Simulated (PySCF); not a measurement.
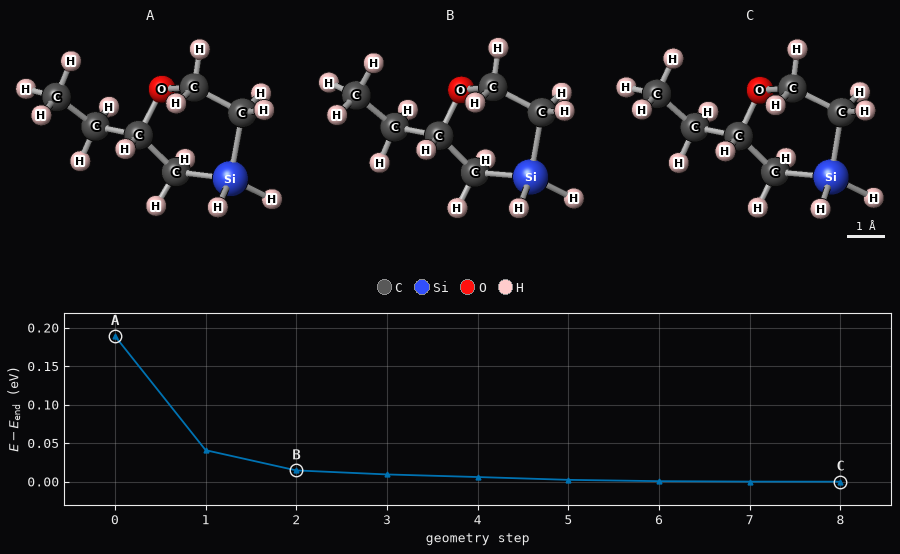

Frames of a relaxation of C6H14OSi, marked on the history of the run. The picture is a ball-and-stick view, seen at a tilt.

The start comes from GFN2-xTB. Its atoms were then displaced at random by about 0.01 Å.

Method: PySCF, PBE0-D3(BJ)/def2-SVP geometry optimisation, gas phase. 

**Describe the path.**

After 8 geometry steps the energy has fallen by 0.189 eV. The largest move after the best rigid fit is that of an H atom, 0.16 Å. Largest moves by element: H 0.16 Å, C 0.10 Å, O 0.07 Å, Si 0.06 Å. Some distances before and after: H–Si 1.465 → 1.499 Å, C–H 1.071 → 1.102 Å, C–Si 1.915 → 1.887 Å, C–O 1.439 → 1.412 Å. Bond angles that change, for instance: C–C–H 105.9° → 110.3°, Si–C–H 113.0° → 108.9°, H–Si–H 111.9° → 108.3°. From step 0 to 2: an H atom moves most (0.19 Å), energy −0.175 eV. From step 2 to 8: an H atom moves most (0.26 Å), energy −0.015 eV.

```
step  E − E(0), eV
   0        0.0000
   1       -0.1483
   2       -0.1746
   3       -0.1798
   4       -0.1832
   5       -0.1869
   6       -0.1886
   7       -0.1891
   8       -0.1892
```

Timing: the PBE0-D3(BJ)/def2-SVP geometry optimisation behind this (22 atoms in its input) took 4.2 min on one thread of Arm Neoverse N1, with a peak memory of 0.78 GiB. The host was shared, so the time is rough.
